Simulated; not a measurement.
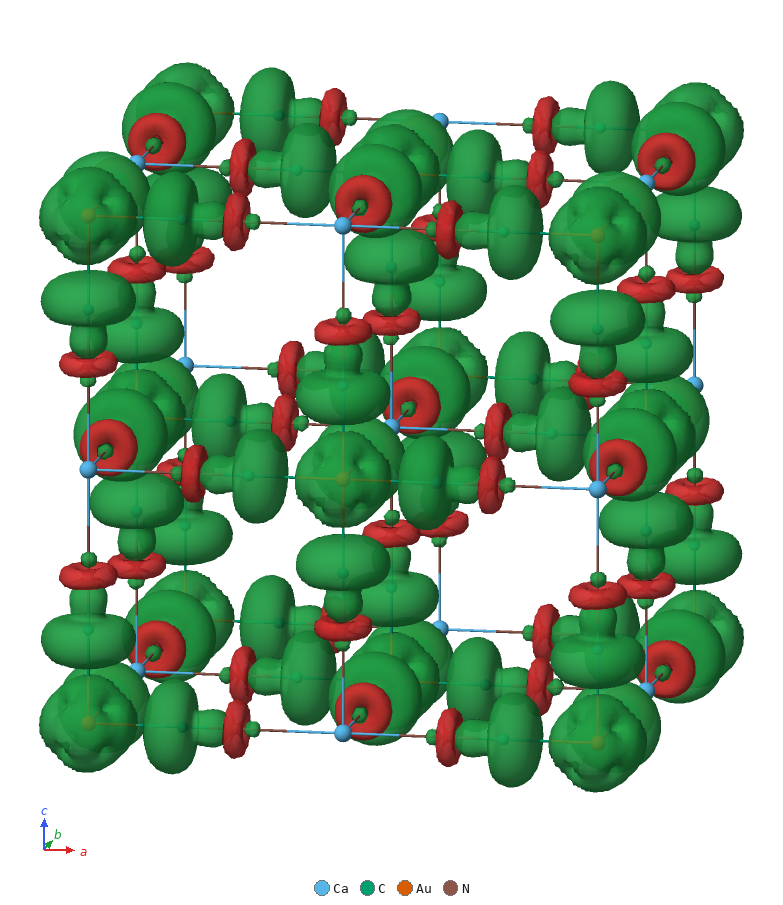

Figure. CaAuC$_{6}$N$_{6}$. Isosurfaces of the magnetisation density (up minus down) at +0.008 (green) and −0.008 e/Å³ (red), seen slightly off an axis. Sticks mark near contacts.

Space group Fm-3m; a structure generated by program, which may or may not match a known phase; spin-polarised.

Theory: DFT PBE, scalar-relativistic, plane waves, PAW.

### Where is the spin, and how is it ordered?

The largest spin moments sit on Au: +0.4 μB (×4) in one cell of 56 atoms: parallel main moments, as they must be, since the calculation's own cell holds one magnetic site. The cell of the calculation (14 atoms) carries 1.0 μB of net spin moment.

Cost: the PBE cell relaxation behind this (14 atoms in its input) took 67 s of wall time on one thread of AMD EPYC 9R45 (Zen 5), with a peak memory of 1.1 GiB. The host was shared, and the program was a development build.
